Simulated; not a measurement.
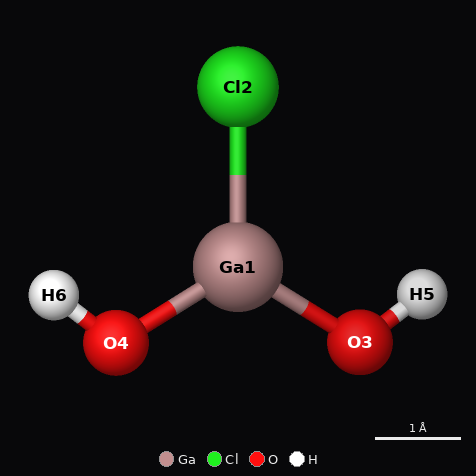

The atoms are numbered. The geometry was computed by an optimisation with PBE0-D4/def2-TZVP.

Q: How are the neighbours of atom 3 arranged?

A: O3 has 2 neighbours (Ga1 at 1.76, H5 at 0.96 Å); the arrangement is bent.

Q: Describe the coordination of atom 1.

A: Ga1 has 3 neighbours (Cl2 at 2.14, O3 at 1.76, O4 at 1.76 Å); the arrangement is trigonal planar.

Cost: the PBE0-D4/def2-TZVP relaxation behind this (6 atoms in its input) needed 12 s of wall time on 4 threads of Arm Neoverse V1. The host was shared with other jobs. The program was a development build.
